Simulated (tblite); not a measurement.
**CH3F3GeS: geometry relaxation (part 1 of 2)**

CH3F3GeS, computed with GFN2-xTB geometry optimisation, gas phase (tblite 0.8.0).

It belongs to a series of runs on one base structure; here: H on Ge replaced by CF3.

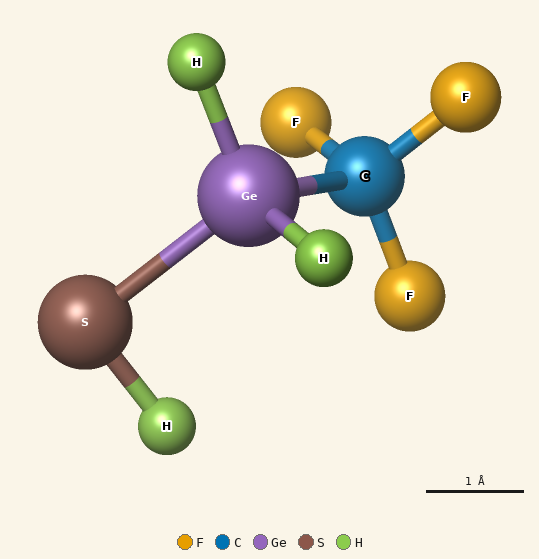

The starting structure (ball-and-stick view, seen at a tilt). Sticks mark near contacts. Bond lengths as drawn: C–F 1.38 to 1.40 Å, C–Ge 1.94 Å, Ge–H 1.55 to 1.56 Å, Ge–S 2.22 Å and H–S 1.40 Å.

**Input file**
```
{"job": {"kind": "relax", "xc": "GFN2-xTB", "basis": "xTB"}, "charge": 0, "multiplicity": 1}
F     -0.847700    -1.454700    -0.894100
C     -1.086300    -0.488200     0.065500
F     -1.129400    -1.099600     1.320100
F     -2.278800     0.155700    -0.189400
Ge     0.365200     0.803700     0.058900
S      2.284200    -0.221600     0.474400
H      0.436300     1.477000    -1.348900
H      0.113200     1.890900     1.136000
H      2.156900    -1.057200    -0.647600
```

The first line tells a small driver script what to run in tblite; the rest is the geometry in Å.

Run on 1 CPU thread, shared host.

Launch command:
```bash
OMP_NUM_THREADS=1 python <driver script> task.json out
```

**Log**
```
step      E/eV     max force
  0    -627.42567    2.104
  1    -627.62265    1.109
  2    -627.72072    1.071
  3    -627.74249    0.513
  4    -627.75250    0.199
  5    -627.75392    0.143
  6    -627.75653    0.152
  7    -627.75764    0.146
  8    -627.75879    0.077
  9    -627.75928    0.077
 10    -627.75983    0.109
 11    -627.76061    0.130
 12    -627.76152    0.113
 13    -627.76212    0.073
 14    -627.76248    0.069
 15    -627.76288    0.085
 16    -627.76341    0.115
 17    -627.76401    0.104
 18    -627.76442    0.054
 19    -627.76462    0.044
 20    -627.76479    0.043
 21    -627.76509    0.064
 22    -627.76559    0.085
 23    -627.76608    0.071
 24    -627.76632    0.035
 25    -627.76644    0.032
 26    -627.76651    0.033
 27    -627.76661    0.038
 28    -627.76679    0.040
 29    -627.76703    0.048
 30    -627.76729    0.056
 31    -627.76758    0.050
 32    -627.76785    0.044
 33    -627.76803    0.031
 34    -627.76814    0.034
 35    -627.76823    0.036
 36    -627.76835    0.048
 37    -627.76854    0.063
 38    -627.76883    0.077
 39    -627.76922    0.072
 40    -627.76965    0.090
 41    -627.77003    0.074
 42    -627.77042    0.088
 43    -627.77084    0.044
 44    -627.77094    0.072
 45    -627.77109    0.026
 46    -627.77114    0.027
 47    -627.77129    0.023
 48    -627.77137    0.025
 49    -627.77146    0.030
 50    -627.77157    0.026
 51    -627.77165    0.027
 52    -627.77168    0.016
 53    -627.77170    0.014
 54    -627.77171    0.014
 55    -627.77174    0.014
 56    -627.77176    0.013
 57    -627.77178    0.012
 58    -627.77179    0.010
 59    -627.77180    0.011
 60    -627.77181    0.012
 61    -627.77183    0.015
 62    -627.77186    0.018
 63    -627.77190    0.025
 64    -627.77197    0.031
 65    -627.77209    0.041
 66    -627.77223    0.042
 67    -627.77236    0.032
 68    -627.77243    0.015
 69    -627.77245    0.011
 70    -627.77247    0.012
 71    -627.77250    0.017
 72    -627.77255    0.031
 73    -627.77269    0.050
 74    -627.77286    0.074
 75    -627.77325    0.075
 76    -627.77350    0.054
 77    -627.77357    0.050
 78    -627.77365    0.015
 79    -627.77366    0.014
 80    -627.77369    0.012
 81    -627.77372    0.011
 82    -627.77374    0.009
```

**Trajectory as extended XYZ (Å, eV, eV/Å), 51 of the 83 frames kept, from step=0 to step=82**
```
9
Properties=species:S:1:pos:R:3:forces:R:3 step=0 energy=-627.42567
F    -0.8477   -1.4547   -0.8941   -0.8100   0.8050   1.1380
C    -1.0863   -0.4882    0.0655   -0.7830  -0.7730   0.3090
F    -1.1294   -1.0996    1.3201   -0.4860   0.4930  -1.7790
F    -2.2788    0.1557   -0.1894    1.0440  -1.3470   0.3330
Ge    0.3652    0.8037    0.0589    1.4660   1.5050  -0.1150
S     2.2842   -0.2216    0.4744   -0.3560  -0.6070  -0.9850
H     0.4363    1.4770   -1.3489   -0.1890  -0.2780   0.5270
H     0.1132    1.8909    1.1360    0.0100  -0.4870  -0.4030
H     2.1569   -1.0572   -0.6476    0.1050   0.6890   0.9750
9
Properties=species:S:1:pos:R:3:forces:R:3 step=2 energy=-627.72072
F    -0.8793   -1.4352   -0.8594   -0.2820  -0.2560  -0.0550
C    -1.0909   -0.4955    0.0754    0.7740   0.7280  -0.1360
F    -1.1521   -1.0897    1.2651   -0.3710  -0.3260   0.1860
F    -2.2540    0.1077   -0.1790   -0.3820  -0.2780   0.0000
Ge    0.4118    0.8517    0.0533    0.2200   0.1030  -0.0990
S     2.2744   -0.2417    0.4423    0.1200   0.1290   0.1840
H     0.4294    1.4683   -1.3300   -0.0780   0.0320   0.0820
H     0.1148    1.8740    1.1215    0.0810  -0.0820  -0.0790
H     2.1596   -1.0336   -0.6144   -0.0820  -0.0500  -0.0820
9
Properties=species:S:1:pos:R:3:forces:R:3 step=3 energy=-627.74249
F    -0.8871   -1.4368   -0.8562   -0.1430  -0.1390  -0.0490
C    -1.0800   -0.4855    0.0744    0.3590   0.3610  -0.0650
F    -1.1602   -1.0935    1.2617   -0.2150  -0.1690   0.1040
F    -2.2569    0.0980   -0.1778   -0.2240  -0.1550  -0.0030
Ge    0.4206    0.8588    0.0511    0.1570  -0.0100  -0.0530
S     2.2751   -0.2419    0.4416    0.1510   0.1670   0.2500
H     0.4274    1.4678   -1.3266   -0.0700   0.0730  -0.0100
H     0.1162    1.8708    1.1187    0.0740  -0.0290  -0.0290
H     2.1586   -1.0317   -0.6120   -0.0900  -0.0980  -0.1460
9
Properties=species:S:1:pos:R:3:forces:R:3 step=5 energy=-627.75392
F    -0.8958   -1.4392   -0.8540    0.0010   0.0160  -0.0080
C    -1.0696   -0.4748    0.0732   -0.1130  -0.0840   0.0100
F    -1.1709   -1.0981    1.2588   -0.0340   0.0160  -0.0180
F    -2.2621    0.0866   -0.1767   -0.0170  -0.0240  -0.0040
Ge    0.4328    0.8634    0.0485    0.0700  -0.0520  -0.0080
S     2.2811   -0.2376    0.4481    0.1300   0.0230   0.0550
H     0.4234    1.4705   -1.3257   -0.0520   0.0830  -0.0560
H     0.1198    1.8679    1.1161    0.0660   0.0050   0.0010
H     2.1549   -1.0326   -0.6136   -0.0500   0.0180   0.0290
9
Properties=species:S:1:pos:R:3:forces:R:3 step=7 energy=-627.75764
F    -0.8990   -1.4396   -0.8547    0.0160  -0.0200  -0.0270
C    -1.0744   -0.4771    0.0732   -0.0170  -0.0160  -0.0050
F    -1.1784   -1.0992    1.2574   -0.0080  -0.0150   0.0310
F    -2.2669    0.0806   -0.1770   -0.0300   0.0330  -0.0230
Ge    0.4428    0.8598    0.0465   -0.0460  -0.0220  -0.0170
S     2.2956   -0.2342    0.4549    0.0360  -0.0370  -0.0990
H     0.4170    1.4793   -1.3301   -0.0240   0.0240   0.0260
H     0.1278    1.8672    1.1151    0.0690  -0.0110  -0.0160
H     2.1490   -1.0308   -0.6106    0.0030   0.0650   0.1310
9
Properties=species:S:1:pos:R:3:forces:R:3 step=8 energy=-627.75879
F    -0.8995   -1.4403   -0.8559    0.0030  -0.0190  -0.0090
C    -1.0774   -0.4789    0.0731    0.0160   0.0120  -0.0080
F    -1.1815   -1.1001    1.2579   -0.0080  -0.0180   0.0120
F    -2.2696    0.0794   -0.1778   -0.0070   0.0240  -0.0220
Ge    0.4454    0.8573    0.0453   -0.0580  -0.0100  -0.0140
S     2.3028   -0.2336    0.4550   -0.0110   0.0220  -0.0700
H     0.4136    1.4838   -1.3313   -0.0140  -0.0020   0.0550
H     0.1332    1.8667    1.1143    0.0670  -0.0190  -0.0200
H     2.1466   -1.0284   -0.6057    0.0130   0.0110   0.0750
9
Properties=species:S:1:pos:R:3:forces:R:3 step=10 energy=-627.75983
F    -0.8998   -1.4416   -0.8571   -0.0130  -0.0010   0.0170
C    -1.0796   -0.4803    0.0727    0.0070   0.0030  -0.0030
F    -1.1842   -1.1014    1.2583   -0.0120  -0.0040  -0.0280
F    -2.2715    0.0798   -0.1797    0.0270  -0.0020  -0.0130
Ge    0.4442    0.8546    0.0437   -0.0200  -0.0060   0.0030
S     2.3076   -0.2307    0.4522   -0.0350   0.1020   0.0120
H     0.4101    1.4872   -1.3292   -0.0150  -0.0090   0.0400
H     0.1413    1.8653    1.1127    0.0510  -0.0130  -0.0050
H     2.1454   -1.0270   -0.5988    0.0080  -0.0700  -0.0230
9
Properties=species:S:1:pos:R:3:forces:R:3 step=11 energy=-627.76061
F    -0.9002   -1.4427   -0.8575   -0.0180   0.0080   0.0250
C    -1.0808   -0.4812    0.0723   -0.0060  -0.0120   0.0010
F    -1.1865   -1.1025    1.2579   -0.0150   0.0060  -0.0430
F    -2.2721    0.0802   -0.1817    0.0390  -0.0140  -0.0080
Ge    0.4422    0.8524    0.0426    0.0120  -0.0010   0.0170
S     2.3098   -0.2255    0.4496   -0.0340   0.1190   0.0410
H     0.4070    1.4893   -1.3260   -0.0180  -0.0050   0.0100
H     0.1492    1.8637    1.1112    0.0330  -0.0010   0.0150
H     2.1450   -1.0278   -0.5936    0.0070  -0.0990  -0.0580
9
Properties=species:S:1:pos:R:3:forces:R:3 step=13 energy=-627.76212
F    -0.9024   -1.4452   -0.8575   -0.0100  -0.0010   0.0050
C    -1.0833   -0.4834    0.0712   -0.0090  -0.0200   0.0000
F    -1.1929   -1.1053    1.2552   -0.0170   0.0040  -0.0170
F    -2.2719    0.0804   -0.1866    0.0210  -0.0080  -0.0060
Ge    0.4385    0.8481    0.0409    0.0320   0.0250   0.0260
S     2.3133   -0.2089    0.4445   -0.0010   0.0360  -0.0030
H     0.3989    1.4939   -1.3187   -0.0250   0.0040  -0.0490
H     0.1686    1.8604    1.1092   -0.0110   0.0270   0.0600
H     2.1447   -1.0340   -0.5834    0.0200  -0.0680  -0.0160
9
Properties=species:S:1:pos:R:3:forces:R:3 step=15 energy=-627.76288
F    -0.9040   -1.4466   -0.8573    0.0080  -0.0140  -0.0170
C    -1.0839   -0.4848    0.0706    0.0130   0.0040  -0.0030
F    -1.1967   -1.1064    1.2533   -0.0120  -0.0100   0.0220
F    -2.2707    0.0801   -0.1890   -0.0100   0.0150  -0.0130
Ge    0.4387    0.8486    0.0418   -0.0150   0.0400  -0.0030
S     2.3145   -0.2006    0.4415    0.0360  -0.0500  -0.0590
H     0.3941    1.4957   -1.3187   -0.0250  -0.0010  -0.0320
H     0.1754    1.8608    1.1124   -0.0190   0.0210   0.0520
H     2.1462   -1.0408   -0.5798    0.0240  -0.0060   0.0520
9
Properties=species:S:1:pos:R:3:forces:R:3 step=16 energy=-627.76341
F    -0.9050   -1.4478   -0.8574    0.0190  -0.0130  -0.0190
C    -1.0841   -0.4859    0.0702    0.0220   0.0190  -0.0030
F    -1.1997   -1.1074    1.2523   -0.0070  -0.0130   0.0320
F    -2.2699    0.0802   -0.1910   -0.0190   0.0240  -0.0150
Ge    0.4388    0.8503    0.0425   -0.0390   0.0380  -0.0200
S     2.3163   -0.1959    0.4381    0.0490  -0.0760  -0.0710
H     0.3899    1.4969   -1.3201   -0.0240  -0.0050  -0.0070
H     0.1792    1.8620    1.1167   -0.0200   0.0060   0.0310
H     2.1480   -1.0464   -0.5765    0.0180   0.0190   0.0720
9
Properties=species:S:1:pos:R:3:forces:R:3 step=18 energy=-627.76442
F    -0.9059   -1.4506   -0.8584    0.0300   0.0140   0.0010
C    -1.0848   -0.4881    0.0692    0.0140   0.0260   0.0040
F    -1.2069   -1.1097    1.2510    0.0040   0.0030   0.0100
F    -2.2686    0.0815   -0.1965   -0.0060   0.0170  -0.0100
Ge    0.4371    0.8546    0.0429   -0.0200   0.0000  -0.0180
S     2.3232   -0.1870    0.4278    0.0320  -0.0310  -0.0310
H     0.3786    1.4999   -1.3226   -0.0250  -0.0060   0.0260
H     0.1884    1.8640    1.1267   -0.0230  -0.0280  -0.0150
H     2.1523   -1.0585   -0.5653   -0.0060   0.0050   0.0330
9
Properties=species:S:1:pos:R:3:forces:R:3 step=20 energy=-627.76479
F    -0.9046   -1.4508   -0.8586    0.0250   0.0260   0.0110
C    -1.0851   -0.4881    0.0691   -0.0010   0.0110   0.0060
F    -1.2098   -1.1104    1.2506    0.0040   0.0170  -0.0090
F    -2.2683    0.0828   -0.1995    0.0130   0.0020  -0.0020
Ge    0.4355    0.8551    0.0420    0.0270  -0.0220   0.0080
S     2.3280   -0.1834    0.4223    0.0030   0.0260   0.0090
H     0.3723    1.5014   -1.3212   -0.0250   0.0020   0.0090
H     0.1926    1.8626    1.1287   -0.0290  -0.0270  -0.0160
H     2.1530   -1.0632   -0.5586   -0.0170  -0.0340  -0.0150
9
Properties=species:S:1:pos:R:3:forces:R:3 step=21 energy=-627.76509
F    -0.9024   -1.4500   -0.8584    0.0190   0.0260   0.0110
C    -1.0851   -0.4873    0.0692   -0.0060  -0.0010   0.0060
F    -1.2119   -1.1104    1.2501    0.0010   0.0240  -0.0150
F    -2.2678    0.0841   -0.2020    0.0230  -0.0060   0.0020
Ge    0.4350    0.8548    0.0414    0.0520  -0.0300   0.0230
S     2.3320   -0.1802    0.4179   -0.0140   0.0490   0.0220
H     0.3663    1.5025   -1.3196   -0.0220   0.0070  -0.0060
H     0.1945    1.8603    1.1297   -0.0300  -0.0200  -0.0100
H     2.1530   -1.0679   -0.5535   -0.0220  -0.0490  -0.0330
9
Properties=species:S:1:pos:R:3:forces:R:3 step=23 energy=-627.76608
F    -0.8925   -1.4449   -0.8571    0.0010   0.0020  -0.0070
C    -1.0835   -0.4831    0.0700    0.0010  -0.0260  -0.0010
F    -1.2190   -1.1083    1.2483   -0.0060   0.0250  -0.0030
F    -2.2638    0.0888   -0.2107    0.0350  -0.0120   0.0090
Ge    0.4368    0.8539    0.0409    0.0610  -0.0230   0.0280
S     2.3453   -0.1685    0.4016   -0.0370   0.0420   0.0100
H     0.3429    1.5059   -1.3154   -0.0040   0.0170  -0.0200
H     0.1951    1.8511    1.1344   -0.0200   0.0050   0.0070
H     2.1522   -1.0889   -0.5372   -0.0310  -0.0280  -0.0230
9
Properties=species:S:1:pos:R:3:forces:R:3 step=25 energy=-627.76644
F    -0.8887   -1.4427   -0.8569   -0.0020  -0.0180  -0.0100
C    -1.0813   -0.4817    0.0704    0.0180  -0.0140  -0.0040
F    -1.2195   -1.1060    1.2485   -0.0030   0.0060   0.0110
F    -2.2610    0.0899   -0.2117    0.0200   0.0010   0.0000
Ge    0.4400    0.8539    0.0421   -0.0040   0.0060  -0.0020
S     2.3463   -0.1676    0.3983   -0.0020   0.0000  -0.0040
H     0.3382    1.5059   -1.3158    0.0070   0.0110   0.0030
H     0.1890    1.8490    1.1360   -0.0020   0.0050   0.0040
H     2.1505   -1.0947   -0.5361   -0.0320   0.0030   0.0040
9
Properties=species:S:1:pos:R:3:forces:R:3 step=26 energy=-627.76651
F    -0.8887   -1.4431   -0.8572   -0.0010  -0.0180  -0.0030
C    -1.0806   -0.4821    0.0704    0.0170  -0.0080  -0.0030
F    -1.2191   -1.1054    1.2490    0.0010   0.0000   0.0070
F    -2.2602    0.0897   -0.2112    0.0150   0.0040  -0.0040
Ge    0.4406    0.8540    0.0423   -0.0190   0.0150  -0.0090
S     2.3453   -0.1682    0.3990    0.0090  -0.0120  -0.0090
H     0.3393    1.5060   -1.3162    0.0070   0.0080   0.0100
H     0.1876    1.8493    1.1360    0.0000   0.0010   0.0010
H     2.1493   -1.0942   -0.5372   -0.0300   0.0100   0.0110
9
Properties=species:S:1:pos:R:3:forces:R:3 step=28 energy=-627.76679
F    -0.8876   -1.4454   -0.8583    0.0020  -0.0160   0.0270
C    -1.0769   -0.4842    0.0699    0.0050   0.0110  -0.0020
F    -1.2193   -1.1034    1.2504    0.0190  -0.0190  -0.0100
F    -2.2552    0.0901   -0.2117   -0.0020   0.0120  -0.0190
Ge    0.4416    0.8548    0.0425   -0.0310   0.0210  -0.0120
S     2.3452   -0.1676    0.3973    0.0210  -0.0280  -0.0190
H     0.3390    1.5084   -1.3156    0.0070   0.0050   0.0140
H     0.1848    1.8491    1.1367    0.0020  -0.0030  -0.0020
H     2.1419   -1.0956   -0.5364   -0.0220   0.0180   0.0220
9
Properties=species:S:1:pos:R:3:forces:R:3 step=30 energy=-627.76729
F    -0.8823   -1.4502   -0.8578    0.0050  -0.0140   0.0530
C    -1.0697   -0.4872    0.0689   -0.0200   0.0240  -0.0010
F    -1.2222   -1.1009    1.2510    0.0370  -0.0320  -0.0270
F    -2.2440    0.0934   -0.2184   -0.0210   0.0110  -0.0290
Ge    0.4420    0.8571    0.0419    0.0060   0.0020   0.0050
S     2.3519   -0.1611    0.3851    0.0000  -0.0120  -0.0180
H     0.3288    1.5159   -1.3115    0.0080   0.0110  -0.0020
H     0.1835    1.8452    1.1404   -0.0010   0.0040   0.0060
H     2.1256   -1.1062   -0.5249   -0.0150   0.0060   0.0130
9
Properties=species:S:1:pos:R:3:forces:R:3 step=31 energy=-627.76758
F    -0.8786   -1.4532   -0.8559    0.0080  -0.0110   0.0470
C    -1.0661   -0.4880    0.0683   -0.0260   0.0210  -0.0030
F    -1.2237   -1.1003    1.2503    0.0360  -0.0250  -0.0240
F    -2.2379    0.0958   -0.2239   -0.0240   0.0030  -0.0260
Ge    0.4423    0.8585    0.0416    0.0290  -0.0100   0.0150
S     2.3569   -0.1565    0.3761   -0.0160   0.0040  -0.0130
H     0.3212    1.5208   -1.3087    0.0090   0.0140  -0.0100
H     0.1835    1.8424    1.1432   -0.0020   0.0090   0.0110
H     2.1159   -1.1137   -0.5162   -0.0130  -0.0060   0.0020
9
Properties=species:S:1:pos:R:3:forces:R:3 step=33 energy=-627.76803
F    -0.8724   -1.4590   -0.8505    0.0130  -0.0010   0.0050
C    -1.0612   -0.4883    0.0671   -0.0140   0.0040  -0.0050
F    -1.2236   -1.1005    1.2482    0.0120   0.0080   0.0010
F    -2.2292    0.0996   -0.2338   -0.0210  -0.0220  -0.0060
Ge    0.4441    0.8612    0.0418    0.0250  -0.0070   0.0120
S     2.3636   -0.1501    0.3612   -0.0200   0.0180  -0.0010
H     0.3108    1.5295   -1.3049    0.0140   0.0130  -0.0050
H     0.1825    1.8390    1.1485    0.0020   0.0090   0.0100
H     2.0991   -1.1254   -0.5028   -0.0100  -0.0220  -0.0120
9
Properties=species:S:1:pos:R:3:forces:R:3 step=34 energy=-627.76814
F    -0.8713   -1.4606   -0.8490    0.0140   0.0040  -0.0060
C    -1.0605   -0.4883    0.0667   -0.0060   0.0000  -0.0040
F    -1.2224   -1.1006    1.2479    0.0040   0.0190   0.0080
F    -2.2282    0.0997   -0.2356   -0.0180  -0.0290  -0.0010
Ge    0.4450    0.8618    0.0422    0.0030   0.0040   0.0040
S     2.3636   -0.1495    0.3591   -0.0070   0.0090   0.0010
H     0.3106    1.5314   -1.3046    0.0150   0.0100   0.0030
H     0.1817    1.8392    1.1496    0.0050   0.0040   0.0060
H     2.0952   -1.1269   -0.5015   -0.0090  -0.0210  -0.0100
9
Properties=species:S:1:pos:R:3:forces:R:3 step=36 energy=-627.76835
F    -0.8698   -1.4627   -0.8473    0.0140   0.0130  -0.0130
C    -1.0603   -0.4882    0.0658    0.0070  -0.0010   0.0000
F    -1.2184   -1.0995    1.2484   -0.0060   0.0260   0.0100
F    -2.2294    0.0968   -0.2363   -0.0110  -0.0340   0.0040
Ge    0.4461    0.8628    0.0432   -0.0400   0.0230  -0.0120
S     2.3605   -0.1512    0.3597    0.0150  -0.0230  -0.0090
H     0.3161    1.5336   -1.3048    0.0120   0.0040   0.0170
H     0.1794    1.8410    1.1504    0.0100  -0.0050  -0.0030
H     2.0894   -1.1266   -0.5043   -0.0020  -0.0030   0.0070
9
Properties=species:S:1:pos:R:3:forces:R:3 step=38 energy=-627.76883
F    -0.8628   -1.4658   -0.8442    0.0150   0.0180  -0.0090
C    -1.0589   -0.4875    0.0638    0.0140   0.0030   0.0040
F    -1.2100   -1.0934    1.2505   -0.0120   0.0200   0.0080
F    -2.2328    0.0867   -0.2390   -0.0010  -0.0280   0.0040
Ge    0.4461    0.8670    0.0446   -0.0540   0.0200  -0.0230
S     2.3562   -0.1556    0.3579    0.0060  -0.0650  -0.0400
H     0.3275    1.5406   -1.3030    0.0010   0.0060   0.0170
H     0.1744    1.8436    1.1524    0.0150  -0.0100  -0.0050
H     2.0739   -1.1296   -0.5083    0.0160   0.0360   0.0440
9
Properties=species:S:1:pos:R:3:forces:R:3 step=39 energy=-627.76922
F    -0.8555   -1.4674   -0.8416    0.0170   0.0140  -0.0070
C    -1.0572   -0.4865    0.0623    0.0120   0.0060   0.0030
F    -1.2048   -1.0878    1.2520   -0.0140   0.0100   0.0110
F    -2.2347    0.0785   -0.2426    0.0030  -0.0180   0.0010
Ge    0.4452    0.8707    0.0451   -0.0290  -0.0020  -0.0180
S     2.3548   -0.1583    0.3527   -0.0180  -0.0560  -0.0410
H     0.3331    1.5473   -1.3002   -0.0080   0.0140   0.0020
H     0.1716    1.8441    1.1547    0.0170  -0.0060   0.0010
H     2.0612   -1.1346   -0.5075    0.0200   0.0380   0.0470
9
Properties=species:S:1:pos:R:3:forces:R:3 step=41 energy=-627.77003
F    -0.8372   -1.4699   -0.8366    0.0190  -0.0040  -0.0010
C    -1.0532   -0.4849    0.0594   -0.0010   0.0010   0.0010
F    -1.2030   -1.0772    1.2532   -0.0090  -0.0080   0.0130
F    -2.2343    0.0650   -0.2567    0.0050   0.0030  -0.0030
Ge    0.4425    0.8772    0.0444    0.0430  -0.0300   0.0020
S     2.3601   -0.1541    0.3281   -0.0680  -0.0170  -0.0240
H     0.3267    1.5655   -1.2919   -0.0170   0.0280  -0.0270
H     0.1752    1.8401    1.1636    0.0130   0.0020   0.0110
H     2.0368   -1.1558   -0.4889    0.0150   0.0240   0.0270
```

Run time: the GFN2-xTB geometry optimisation behind this (9 atoms in its input) took 0.63 s of wall time on one thread of Arm Neoverse N1, with a peak memory of 0.18 GiB. The machine was shared, so the time is rough.
